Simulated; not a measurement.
```xyz
18

Ru    0.0713    0.2228   -0.4428
C     0.7218   -0.8754    1.4458
C    -0.7114   -0.9001    1.4077
C    -1.1886    0.4463    1.4605
C    -0.0381    1.3179    1.5501
C     1.1367    0.5047    1.5491
H     1.3824   -1.7502    1.4357
H    -1.3365   -1.7974    1.3198
H    -2.2392    0.7590    1.4545
H    -0.0644    2.4117    1.6248
H     2.1705    0.8632    1.6205
C     1.5069   -0.0376   -1.5847
O     2.4267   -0.2016   -2.2812
C    -0.6155    1.5328   -1.5687
O    -1.0464    2.3732   -2.2512
P    -1.1497   -1.4323   -1.7569
H    -0.8999   -0.9863   -3.1083
H    -0.1266   -2.4506   -1.8747
```

Geometry: PBE-D4/def2-SVP; core potentials replace the inner electrons of Ru.

Theory: RKS PBE0-D4/def2-TZVP.

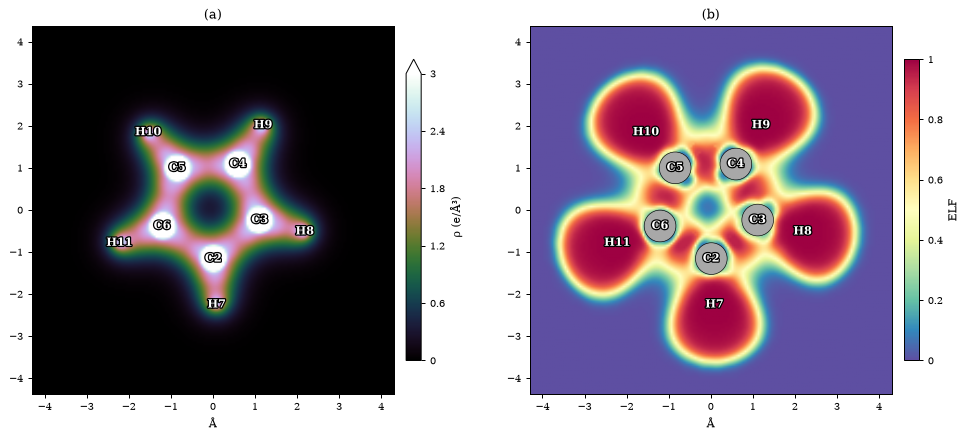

C$_{7}$H$_{7}$O$_{2}$PRu. (a) electron density; (b) electron localisation function on the plane of atoms C2, C3 and H8. Grey discs cover the atomic cores in the ELF map.

> Read the bonding off the picture.

- The plane passes through C and H nuclei.
- C–C (1.43 Å): the density is about 2 e/Å³ at the midpoint; the ELF peaks at about 0.95 between the atoms; localised, covalent bonding.
- C–H (1.10 Å): ρ at the midpoint is about 2 e/Å³; the ELF climbs to about 1 towards the hydrogen, as it does in any bond to H (a covalent bond by its length).

The PBE0-D4/def2-TZVP single point behind this (18 atoms in its input) needed 23 s of wall time on 4 threads of AMD EPYC 7R43. The command was `dft run in.yaml --threads 4 --pin off --events-out ev --progress --plain --max-ram 6963MiB`. The host was shared, and the program was a development build.
